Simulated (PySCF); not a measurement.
# C₂H₆GeSi: core binding energies at several levels of theory, part 2 of 3

PySCF 2.14.0. Atoms count from 0.

### Step 6. Core-electron binding energies: PBE, X2C

What the job is given:

```
{"job": {"kind": "xps", "xc": "PBE"}, "charge": 0, "multiplicity": 1}
C      1.954463    -1.836701     0.707681
C      1.453440    -0.821429     0.262597
Ge     0.600651     0.737249    -0.421325
Si    -1.744617     0.493883    -0.074633
H      2.398301    -2.734220     1.101587
H      0.942693     0.856887    -1.916726
H      1.164647     1.959222     0.324186
H     -2.212559    -0.773084    -0.711679
H     -2.032803     0.448637     1.390245
H     -2.473652     1.648595    -0.682734
```

Level: delta-SCF UKS PBE, pcX-2 on the ionised atom, pcseg-1 elsewhere, spin-free X2C.

What it wrote:

```text
ground state, core basis on atom 0 (C), 134 functions
  cycle   1  E = -2463.17955887  |g| = 4.44e-01
  cycle   2  E = -2463.10479673  |g| = 6.51e-01
  cycle   3  E = -2463.23123867  |g| = 6.36e-02
  cycle   4  E = -2463.23257194  |g| = 3.03e-02
  cycle   5  E = -2463.23265129  |g| = 2.68e-02
  cycle   6  E = -2463.23284793  |g| = 2.86e-03
  cycle   7  E = -2463.23284810  |g| = 5.18e-04
  cycle   8  E = -2463.23284965  |g| = 9.84e-05
  E(ground) = -2463.23732759 Eh
hole in C 1s of atom 0
  cycle   1  E = -2452.02037476  |g| = 1.52e+00
  cycle   2  E = -2447.82796277  |g| = 2.72e+00
  cycle   3  E = -2452.07147486  |g| = 8.34e-01
  cycle   4  E = -2452.13150476  |g| = 9.96e-01
  cycle   5  E = -2452.54512610  |g| = 2.84e-01
  cycle   6  E = -2452.59497745  |g| = 5.15e-02
  cycle   7  E = -2452.59682519  |g| = 1.81e-02
  cycle   8  E = -2452.59710093  |g| = 4.13e-03
  cycle   9  E = -2452.59711734  |g| = 1.51e-03
  cycle  10  E = -2452.59712259  |g| = 6.81e-04
  cycle  11  E = -2452.59712282  |g| = 2.10e-04
  E(ion) = -2452.60158720 Eh   <S^2> = 0.7804   hole on atom = 1.000   binding energy = 289.413 eV
ground state, core basis on atom 1 (C), 134 functions
  cycle   1  E = -2463.23391591  |g| = 7.75e-02
  cycle   2  E = -2463.23164790  |g| = 9.81e-02
  cycle   3  E = -2463.23228200  |g| = 8.45e-02
  cycle   4  E = -2463.23412499  |g| = 8.77e-03
  cycle   5  E = -2463.23415065  |g| = 4.07e-04
  cycle   6  E = -2463.23415438  |g| = 1.94e-04
  E(ground) = -2463.23851977 Eh
hole in C 1s of atom 1
  cycle   1  E = -2452.02331545  |g| = 1.53e+00
  cycle   2  E = -2446.82828086  |g| = 2.85e+00
  cycle   3  E = -2451.98267663  |g| = 8.33e-01
  cycle   4  E = -2452.17064549  |g| = 9.47e-01
  cycle   5  E = -2452.55995867  |g| = 2.64e-01
  cycle   6  E = -2452.59466343  |g| = 7.12e-02
  cycle   7  E = -2452.59779660  |g| = 1.62e-02
  cycle   8  E = -2452.59801708  |g| = 4.53e-03
  cycle   9  E = -2452.59804140  |g| = 1.81e-03
  cycle  10  E = -2452.59804897  |g| = 1.05e-03
  cycle  11  E = -2452.59805082  |g| = 2.48e-04
  E(ion) = -2452.60246383 Eh   <S^2> = 0.7846   hole on atom = 1.000   binding energy = 289.422 eV
ground state, core basis on atom 3 (Si), 145 functions
  cycle   1  E = -2463.29329829  |g| = 2.67e-01
  cycle   2  E = -2463.29247702  |g| = 7.03e-02
  cycle   3  E = -2463.28473364  |g| = 1.83e-01
  cycle   4  E = -2463.29341336  |g| = 2.36e-02
  cycle   5  E = -2463.29354070  |g| = 4.08e-03
  cycle   6  E = -2463.29354495  |g| = 4.78e-04
  E(ground) = -2463.29772921 Eh
hole in Si 1s of atom 3
  cycle   1  E = -2394.46140211  |g| = 4.42e+00
  cycle   2  E = -2390.05393628  |g| = 3.23e+00
  cycle   3  E = -2375.23486375  |g| = 3.75e+00
  cycle   4  E = -2395.39771010  |g| = 4.61e-01
  cycle   5  E = -2395.38839500  |g| = 5.39e-01
  cycle   6  E = -2395.49595160  |g| = 3.50e-01
  cycle   7  E = -2395.55771445  |g| = 7.75e-02
  cycle   8  E = -2395.56107940  |g| = 1.33e-02
  cycle   9  E = -2395.56120312  |g| = 2.48e-03
  cycle  10  E = -2395.56120791  |g| = 9.01e-04
  cycle  11  E = -2395.56120853  |g| = 1.76e-04
  E(ion) = -2395.56533343 Eh   <S^2> = 0.7515   hole on atom = 1.000   binding energy = 1843.092 eV
hole in Si 2p of atom 3
  cycle   1  E = -2459.04689440  |g| = 1.23e+00
  cycle   2  E = -2457.13798459  |g| = 2.03e+00
  cycle   3  E = -2459.12991823  |g| = 5.95e-01
  cycle   4  E = -2459.32709625  |g| = 3.19e-01
  cycle   5  E = -2459.32436135  |g| = 3.41e-01
  cycle   6  E = -2459.38697910  |g| = 5.85e-02
  cycle   7  E = -2459.38910222  |g| = 1.40e-02
  cycle   8  E = -2459.38924662  |g| = 2.65e-03
  cycle   9  E = -2459.38924969  |g| = 4.76e-04
  E(ion) = -2459.39333447 Eh   <S^2> = 0.7523   hole on atom = 1.002   binding energy = 106.244 eV
  2p3/2 = 106.019 eV   2p1/2 = 106.642 eV
```

It took 12 s on 1 thread of Arm Neoverse V1, shared host; peak memory 0.54 GiB.

The holes in one table. −ε is the ground-state orbital energy:

```tsv
hole	stands for	environment	ΔSCF (eV; 2p as the shell's mean)	−ε (eV)	⟨S²⟩
C1s on C0	C0	terminal alkyne carbon	289.41	269.2	0.780
C1s on C1	C1	alkyne carbon	289.42	269.2	0.785
Si1s on Si3	Si3	silicon bonded to Ge, 3 H	1843.09	1783.7	0.752
Si2p on Si3	Si3	silicon bonded to Ge, 3 H	106.23	94.3	0.752
```

With the spin-orbit splitting: Si3 2p3/2 106.02, 2p1/2 106.64 eV. The table gives each 2p level as the mean over the whole 2p shell (two parts 2p3/2, one part 2p1/2), which differs a little from the single hole in the log.

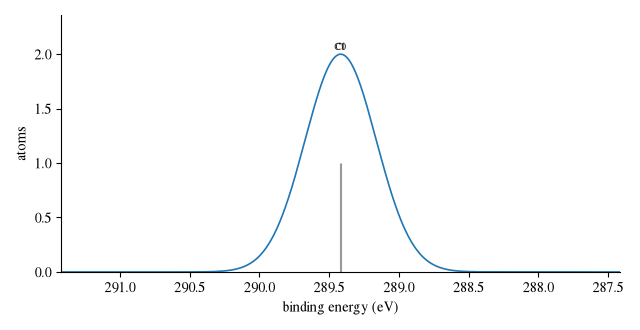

The C1s photoelectron lines, weighted by the number of atoms. Lines are broadened to a width of 0.60 eV (Gaussian).

### Step 7. Core-electron binding energies: HF, X2C

The job, as its differences from that of step 6:

```diff
@@ -1,2 +1,2 @@
-{"job": {"kind": "xps", "xc": "PBE"}, "charge": 0, "multiplicity": 1}
+{"job": {"kind": "xps", "xc": "HF"}, "charge": 0, "multiplicity": 1}
 C      1.954463    -1.836701     0.707681
```

Level: delta-SCF UKS HF, pcX-2 on the ionised atom, pcseg-1 elsewhere, spin-free X2C.

What it wrote:

```text
ground state, core basis on atom 0 (C), 134 functions
  cycle   1  E = -2460.92238899  |g| = 3.28e-01
  cycle   2  E = -2460.97026091  |g| = 8.89e-02
  cycle   3  E = -2460.97430258  |g| = 2.99e-02
  cycle   4  E = -2460.97467687  |g| = 6.40e-03
  cycle   5  E = -2460.97469217  |g| = 2.65e-03
  cycle   6  E = -2460.97469458  |g| = 8.51e-04
  cycle   7  E = -2460.97469494  |g| = 2.10e-04
  E(ground) = -2460.97469494 Eh
hole in C 1s of atom 0
  cycle   1  E = -2449.73010973  |g| = 1.49e+00
  cycle   2  E = -2449.97550130  |g| = 9.66e-01
  cycle   3  E = -2450.28543657  |g| = 2.06e-01
  cycle   4  E = -2450.30420869  |g| = 5.73e-02
  cycle   5  E = -2450.30673709  |g| = 2.73e-02
  cycle   6  E = -2450.30912177  |g| = 2.43e-02
  cycle   7  E = -2450.31305527  |g| = 2.07e-02
  cycle   8  E = -2450.31790001  |g| = 1.40e-02
  cycle   9  E = -2450.31788682  |g| = 5.93e-03
  cycle  10  E = -2450.31803781  |g| = 9.25e-04
  cycle  11  E = -2450.31803738  |g| = 8.26e-04
  cycle  12  E = -2450.31803983  |g| = 2.15e-04
  E(ion) = -2450.31803983 Eh   <S^2> = 1.1902   hole on atom = 1.000   binding energy = 289.982 eV
ground state, core basis on atom 1 (C), 134 functions
  cycle   1  E = -2460.97798402  |g| = 2.84e-02
  cycle   2  E = -2460.97807081  |g| = 9.36e-03
  cycle   3  E = -2460.97808579  |g| = 5.97e-03
  cycle   4  E = -2460.97809431  |g| = 3.20e-04
  E(ground) = -2460.97809431 Eh
hole in C 1s of atom 1
  cycle   1  E = -2449.74463487  |g| = 1.49e+00
  cycle   2  E = -2449.93948559  |g| = 1.02e+00
  cycle   3  E = -2450.29285634  |g| = 2.30e-01
  cycle   4  E = -2450.31569439  |g| = 5.14e-02
  cycle   5  E = -2450.31800847  |g| = 2.75e-02
  cycle   6  E = -2450.32041663  |g| = 2.56e-02
  cycle   7  E = -2450.32425994  |g| = 2.35e-02
  cycle   8  E = -2450.33157694  |g| = 1.95e-02
  cycle   9  E = -2450.33147696  |g| = 8.61e-03
  cycle  10  E = -2450.33189016  |g| = 1.87e-03
  cycle  11  E = -2450.33188796  |g| = 1.69e-03
  cycle  12  E = -2450.33189903  |g| = 7.11e-04
  cycle  13  E = -2450.33190147  |g| = 1.44e-04
  E(ion) = -2450.33190147 Eh   <S^2> = 1.2674   hole on atom = 1.000   binding energy = 289.698 eV
ground state, core basis on atom 3 (Si), 145 functions
  cycle   1  E = -2461.03590243  |g| = 7.28e-02
  cycle   2  E = -2461.03608136  |g| = 1.01e-02
  cycle   3  E = -2461.03609417  |g| = 7.09e-03
  cycle   4  E = -2461.03610675  |g| = 1.01e-03
  cycle   5  E = -2461.03610718  |g| = 3.02e-04
  E(ground) = -2461.03610718 Eh
hole in Si 1s of atom 3
  cycle   1  E = -2392.08670914  |g| = 4.32e+00
  cycle   2  E = -2393.04628035  |g| = 1.02e+00
  cycle   3  E = -2393.14884894  |g| = 7.99e-02
  cycle   4  E = -2393.15055340  |g| = 1.67e-02
  cycle   5  E = -2393.15069858  |g| = 7.75e-03
  cycle   6  E = -2393.15074795  |g| = 3.52e-03
  cycle   7  E = -2393.15076835  |g| = 1.82e-03
  cycle   8  E = -2393.15077892  |g| = 8.68e-04
  cycle   9  E = -2393.15078157  |g| = 3.54e-04
  E(ion) = -2393.15078157 Eh   <S^2> = 0.7553   hole on atom = 1.000   binding energy = 1847.254 eV
hole in Si 2p of atom 3
  cycle   1  E = -2456.79781369  |g| = 1.20e+00
  cycle   2  E = -2457.09789618  |g| = 4.02e-01
  cycle   3  E = -2457.12762232  |g| = 2.86e-02
  cycle   4  E = -2457.12820161  |g| = 1.53e-02
  cycle   5  E = -2457.12837640  |g| = 7.48e-03
  cycle   6  E = -2457.12846337  |g| = 3.85e-03
  cycle   7  E = -2457.12850234  |g| = 1.78e-03
  cycle   8  E = -2457.12851296  |g| = 8.00e-04
  cycle   9  E = -2457.12851498  |g| = 4.63e-04
  E(ion) = -2457.12851498 Eh   <S^2> = 0.7643   hole on atom = 1.002   binding energy = 106.331 eV
  2p3/2 = 106.126 eV   2p1/2 = 106.720 eV
```

Run time: 15 s. Hardware: 1 thread of Arm Neoverse V1, shared host; peak memory 0.54 GiB.

The holes in one table. −ε is the ground-state orbital energy:

```tsv
hole	stands for	environment	ΔSCF (eV; 2p as the shell's mean)	−ε (eV)	⟨S²⟩
C1s on C0	C0	terminal alkyne carbon	289.98 (doubtful)	306.0	1.190
C1s on C1	C1	alkyne carbon	289.70 (doubtful)	305.7	1.267
Si1s on Si3	Si3	silicon bonded to Ge, 3 H	1847.25	1876.2	0.755
Si2p on Si3	Si3	silicon bonded to Ge, 3 H	106.32	115.3	0.764
```

Doubtful: the ion did not converge, its hole moved, or its ⟨S²⟩ is well above 0.75.

With the spin-orbit splitting: Si3 2p3/2 106.13, 2p1/2 106.72 eV. The table gives each 2p level as the mean over the whole 2p shell (two parts 2p3/2, one part 2p1/2), which differs a little from the single hole in the log.

### Step 8. Core-electron binding energies: SCAN, X2C

The job, as its differences from that of step 7:

```diff
@@ -1,2 +1,2 @@
-{"job": {"kind": "xps", "xc": "HF"}, "charge": 0, "multiplicity": 1}
+{"job": {"kind": "xps", "basis": "pcX-1"}, "charge": 0, "multiplicity": 1}
 C      1.954463    -1.836701     0.707681
```

Method: delta-SCF UKS SCAN, pcX-1 on the ionised atom, pcseg-1 elsewhere, spin-free X2C.

What it wrote:

```text
ground state, core basis on atom 0 (C), 113 functions
  cycle   1  E = -2463.65707721  |g| = 4.03e-01
  cycle   2  E = -2463.62527432  |g| = 5.03e-01
  cycle   3  E = -2463.69827693  |g| = 9.76e-02
  cycle   4  E = -2463.69936119  |g| = 7.51e-02
  cycle   5  E = -2463.70088077  |g| = 8.66e-03
  cycle   6  E = -2463.70091404  |g| = 1.44e-03
  cycle   7  E = -2463.70091231  |g| = 4.48e-04
  E(ground) = -2463.86664739 Eh
hole in C 1s of atom 0
  cycle   1  E = -2452.45478667  |g| = 1.50e+00
  cycle   2  E = -2450.06331709  |g| = 2.33e+00
  cycle   3  E = -2452.81532421  |g| = 5.35e-01
  cycle   4  E = -2452.86092810  |g| = 5.82e-01
  cycle   5  E = -2453.00475931  |g| = 2.42e-01
  cycle   6  E = -2453.03306515  |g| = 3.16e-02
  cycle   7  E = -2453.03397932  |g| = 1.17e-02
  cycle   8  E = -2453.03427720  |g| = 7.33e-03
  cycle   9  E = -2453.03445192  |g| = 4.13e-03
  cycle  10  E = -2453.03449933  |g| = 1.70e-03
  cycle  11  E = -2453.03450568  |g| = 6.15e-04
  cycle  12  E = -2453.03450752  |g| = 1.37e-04
  E(ion) = -2453.19946469 Eh   <S^2> = 0.8412   hole on atom = 1.000   binding energy = 290.269 eV
ground state, core basis on atom 1 (C), 113 functions
  cycle   1  E = -2463.69905763  |g| = 6.47e-02
  cycle   2  E = -2463.69107573  |g| = 1.84e-01
  cycle   3  E = -2463.70004798  |g| = 7.31e-03
  cycle   4  E = -2463.70005795  |g| = 3.18e-03
  cycle   5  E = -2463.70006520  |g| = 4.65e-04
  E(ground) = -2463.86554124 Eh
hole in C 1s of atom 1
  cycle   1  E = -2452.45562303  |g| = 1.51e+00
  cycle   2  E = -2451.18768771  |g| = 2.04e+00
  cycle   3  E = -2452.80337924  |g| = 6.94e-01
  cycle   4  E = -2452.93371595  |g| = 4.18e-01
  cycle   5  E = -2453.01700435  |g| = 1.38e-01
  cycle   6  E = -2453.03257122  |g| = 2.33e-02
  cycle   7  E = -2453.03342715  |g| = 1.31e-02
  cycle   8  E = -2453.03397855  |g| = 9.31e-03
  cycle   9  E = -2453.03433011  |g| = 4.76e-03
  cycle  10  E = -2453.03439055  |g| = 2.32e-03
  cycle  11  E = -2453.03440108  |g| = 9.80e-04
  cycle  12  E = -2453.03440084  |g| = 2.04e-04
  E(ion) = -2453.19911320 Eh   <S^2> = 0.8694   hole on atom = 1.000   binding energy = 290.248 eV
ground state, core basis on atom 3 (Si), 125 functions
  cycle   1  E = -2463.79452601  |g| = 1.84e-01
  cycle   2  E = -2463.79172555  |g| = 1.13e-01
  cycle   3  E = -2463.78509301  |g| = 1.90e-01
  cycle   4  E = -2463.79503006  |g| = 1.07e-02
  cycle   5  E = -2463.79505308  |g| = 3.79e-03
  cycle   6  E = -2463.79505824  |g| = 3.44e-04
  E(ground) = -2463.91774767 Eh
hole in Si 1s of atom 3
  cycle   1  E = -2394.86195781  |g| = 4.35e+00
  cycle   2  E = -2394.73560863  |g| = 2.18e+00
  cycle   3  E = -2395.27958510  |g| = 9.34e-01
  cycle   4  E = -2395.77700069  |g| = 4.81e-01
  cycle   5  E = -2395.82006156  |g| = 4.36e-01
  cycle   6  E = -2395.92896785  |g| = 5.67e-02
  cycle   7  E = -2395.93043290  |g| = 2.62e-02
  cycle   8  E = -2395.93089650  |g| = 3.96e-03
  cycle   9  E = -2395.93090415  |g| = 8.57e-04
  cycle  10  E = -2395.93090740  |g| = 2.50e-04
  E(ion) = -2396.06202460 Eh   <S^2> = 0.7524   hole on atom = 1.000   binding energy = 1846.448 eV
hole in Si 2p of atom 3
  cycle   1  E = -2459.51718130  |g| = 1.23e+00
  cycle   2  E = -2459.34152880  |g| = 1.09e+00
  cycle   3  E = -2459.77914024  |g| = 3.22e-01
  cycle   4  E = -2459.81161536  |g| = 2.58e-01
  cycle   5  E = -2459.84392108  |g| = 9.98e-02
  cycle   6  E = -2459.84978411  |g| = 1.66e-02
  cycle   7  E = -2459.84996006  |g| = 4.08e-03
  cycle   8  E = -2459.84996985  |g| = 1.09e-03
  cycle   9  E = -2459.84997190  |g| = 2.94e-04
  E(ion) = -2459.98448395 Eh   <S^2> = 0.7529   hole on atom = 1.002   binding energy = 107.030 eV
  2p3/2 = 106.815 eV   2p1/2 = 107.435 eV
```

Run time: 13 s. Hardware: 1 thread of Arm Neoverse V1, shared host; peak memory 0.41 GiB.

Binding energies by hole, beside the orbital energy of the ground state; the difference holds orbital relaxation and, for a density functional, its self-interaction error:

```tsv
hole	stands for	environment	ΔSCF (eV; 2p as the shell's mean)	−ε (eV)	⟨S²⟩
C1s on C0	C0	terminal alkyne carbon	290.27	273.6	0.841
C1s on C1	C1	alkyne carbon	290.25 (doubtful)	273.6	0.869
Si1s on Si3	Si3	silicon bonded to Ge, 3 H	1846.45	1793.6	0.752
Si2p on Si3	Si3	silicon bonded to Ge, 3 H	107.02	96.5	0.753
```

Doubtful: the ion did not converge, its hole moved, or its ⟨S²⟩ is well above 0.75.

With the spin-orbit splitting: Si3 2p3/2 106.81, 2p1/2 107.43 eV. The table gives each 2p level as the mean over the whole 2p shell (two parts 2p3/2, one part 2p1/2), which differs a little from the single hole in the log.

### Step 9. X-ray photoelectron lines: SCAN, X2C

The job, as its differences from that of step 8:

```diff
@@ -1,2 +1,2 @@
-{"job": {"kind": "xps", "basis": "pcX-1"}, "charge": 0, "multiplicity": 1}
+{"job": {"kind": "xps", "basis": "def2-TZVP"}, "charge": 0, "multiplicity": 1}
 C      1.954463    -1.836701     0.707681
```

Method: delta-SCF UKS SCAN, def2-TZVP on the ionised atom, pcseg-1 elsewhere, spin-free X2C.

What it wrote:

```text
ground state, core basis on atom 0 (C), 120 functions
  cycle   1  E = -2463.67194061  |g| = 4.17e-01
  cycle   2  E = -2463.62816926  |g| = 5.50e-01
  cycle   3  E = -2463.71740393  |g| = 1.00e-01
  cycle   4  E = -2463.71854671  |g| = 7.81e-02
  cycle   5  E = -2463.72019732  |g| = 9.27e-03
  cycle   6  E = -2463.72023325  |g| = 1.61e-03
  cycle   7  E = -2463.72023381  |g| = 4.89e-04
  E(ground) = -2463.88657218 Eh
hole in C 1s of atom 0
  cycle   1  E = -2452.47271220  |g| = 1.46e+00
  cycle   2  E = -2449.99000583  |g| = 2.21e+00
  cycle   3  E = -2452.78231502  |g| = 5.73e-01
  cycle   4  E = -2452.88164672  |g| = 5.62e-01
  cycle   5  E = -2453.00236758  |g| = 2.68e-01
  cycle   6  E = -2453.03806484  |g| = 3.45e-02
  cycle   7  E = -2453.03910177  |g| = 1.22e-02
  cycle   8  E = -2453.03941202  |g| = 7.68e-03
  cycle   9  E = -2453.03959511  |g| = 4.83e-03
  cycle  10  E = -2453.03967559  |g| = 2.13e-03
  cycle  11  E = -2453.03968634  |g| = 7.95e-04
  cycle  12  E = -2453.03968914  |g| = 2.15e-04
  E(ion) = -2453.20497185 Eh   <S^2> = 0.8384   hole on atom = 1.000   binding energy = 290.661 eV
ground state, core basis on atom 1 (C), 120 functions
  cycle   1  E = -2463.72222049  |g| = 3.52e-02
  cycle   2  E = -2463.71998270  |g| = 9.76e-02
  cycle   3  E = -2463.72252035  |g| = 7.14e-03
  cycle   4  E = -2463.72253411  |g| = 1.51e-03
  cycle   5  E = -2463.72253740  |g| = 3.79e-04
  E(ground) = -2463.88849764 Eh
hole in C 1s of atom 1
  cycle   1  E = -2452.47691559  |g| = 1.47e+00
  cycle   2  E = -2451.07919503  |g| = 1.93e+00
  cycle   3  E = -2452.80339425  |g| = 6.67e-01
  cycle   4  E = -2452.95892963  |g| = 3.78e-01
  cycle   5  E = -2453.01478321  |g| = 1.84e-01
  cycle   6  E = -2453.03931879  |g| = 2.53e-02
  cycle   7  E = -2453.04017860  |g| = 1.34e-02
  cycle   8  E = -2453.04077727  |g| = 1.00e-02
  cycle   9  E = -2453.04124541  |g| = 5.45e-03
  cycle  10  E = -2453.04134796  |g| = 2.92e-03
  cycle  11  E = -2453.04136592  |g| = 1.65e-03
  cycle  12  E = -2453.04137026  |g| = 5.52e-04
  cycle  13  E = -2453.04136821  |g| = 1.80e-04
  E(ion) = -2453.20628851 Eh   <S^2> = 0.8654   hole on atom = 1.000   binding energy = 290.678 eV
ground state, core basis on atom 3 (Si), 122 functions
  cycle   1  E = -2463.74029926  |g| = 4.38e-02
  cycle   2  E = -2463.73984901  |g| = 5.05e-02
  cycle   3  E = -2463.74003930  |g| = 3.95e-02
  cycle   4  E = -2463.74046636  |g| = 1.74e-03
  cycle   5  E = -2463.74046488  |g| = 4.73e-04
  E(ground) = -2463.86396873 Eh
hole in Si 1s of atom 3
  cycle   1  E = -2394.78686759  |g| = 2.95e+00
  cycle   2  E = -2392.43873173  |g| = 2.48e+00
  cycle   3  E = -2385.99639587  |g| = 2.67e+00
  cycle   4  E = -2395.68308467  |g| = 2.70e-01
  cycle   5  E = -2395.65369588  |g| = 3.64e-01
  cycle   6  E = -2395.71683856  |g| = 1.83e-01
  cycle   7  E = -2395.73519903  |g| = 1.86e-02
  cycle   8  E = -2395.73541695  |g| = 3.69e-03
  cycle   9  E = -2395.73542756  |g| = 1.53e-03
  cycle  10  E = -2395.73542956  |g| = 6.16e-04
  cycle  11  E = -2395.73543181  |g| = 2.24e-04
  E(ion) = -2395.86702050 Eh   <S^2> = 0.7523   hole on atom = 1.000   binding energy = 1850.291 eV
hole in Si 2p of atom 3
  cycle   1  E = -2459.46022484  |g| = 1.18e+00
  cycle   2  E = -2459.02677642  |g| = 1.19e+00
  cycle   3  E = -2459.67044542  |g| = 3.95e-01
  cycle   4  E = -2459.74943271  |g| = 2.57e-01
  cycle   5  E = -2459.76964442  |g| = 1.78e-01
  cycle   6  E = -2459.78782344  |g| = 2.44e-02
  cycle   7  E = -2459.78822823  |g| = 5.37e-03
  cycle   8  E = -2459.78825323  |g| = 1.37e-03
  cycle   9  E = -2459.78825062  |g| = 4.04e-04
  E(ion) = -2459.92456318 Eh   <S^2> = 0.7527   hole on atom = 1.003   binding energy = 107.197 eV
  2p3/2 = 106.988 eV   2p1/2 = 107.599 eV
```

Wall time 15 s (1 thread of Arm Neoverse V1, shared host); peak memory 0.41 GiB.

Binding energies by hole, beside the orbital energy of the ground state; the difference holds orbital relaxation and, for a density functional, its self-interaction error:

```tsv
hole	stands for	environment	ΔSCF (eV; 2p as the shell's mean)	−ε (eV)	⟨S²⟩
C1s on C0	C0	terminal alkyne carbon	290.66	273.7	0.838
C1s on C1	C1	alkyne carbon	290.68 (doubtful)	273.6	0.865
Si1s on Si3	Si3	silicon bonded to Ge, 3 H	1850.29	1794.5	0.752
Si2p on Si3	Si3	silicon bonded to Ge, 3 H	107.19	96.5	0.753
```

Doubtful: the ion did not converge, its hole moved, or its ⟨S²⟩ is well above 0.75.

With the spin-orbit splitting: Si3 2p3/2 106.99, 2p1/2 107.60 eV. The table gives each 2p level as the mean over the whole 2p shell (two parts 2p3/2, one part 2p1/2), which differs a little from the single hole in the log.

[end of part 2 of 3]
